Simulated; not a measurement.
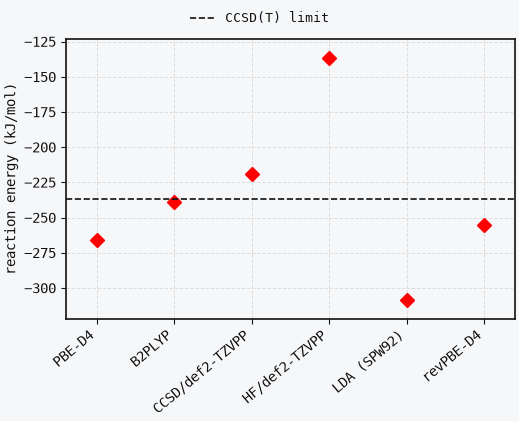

Electronic reaction energy of GaHClF ([F][GaH][Cl]) + F ([F]) [doublet] → GaClF ([F][Ga][Cl]) [doublet] + HF (F) (SMILES in brackets) at several levels (functionals in def2-TZVPP unless a basis is named), isolated molecules at PBE0-D4 triple-zeta geometries, minima by their frequencies, no zero-point or thermal terms. The line is frozen-core CCSD(T) at the basis limit (MP2 extrapolated from triple and quadruple zeta, plus CCSD(T) less MP2 in a smaller set). B2PLYP holds a correlation term that converges slowly with the basis, so part of the distance to the limit is basis error. No dispersion term is added to B2PLYP. The distance of CCSD/def2-TZVPP to the limit includes basis error. The limit lies 9.7 kJ/mol from CCSD(T)/def2-TZVPP, so the line itself is uncertain by a part of that.

**What do zero-point energy and temperature add?**

Zero-point change 5.6 kJ/mol; at 298.15 K and 1 bar the CCSD(T) limit plus thermal terms gives an enthalpy of reaction of −229.4 and a free energy of −233.9 kJ/mol (harmonic PBE0-D4 modes, ideal gas).

**What range do the values span, the line included?**

From −308.3 kJ/mol (LDA (SPW92)) to −137.0 kJ/mol (HF/def2-TZVPP).

Caveats: no scalar relativity up to krypton; outer-core shells are correlated without core-valence functions, which makes the correlated values less sure.
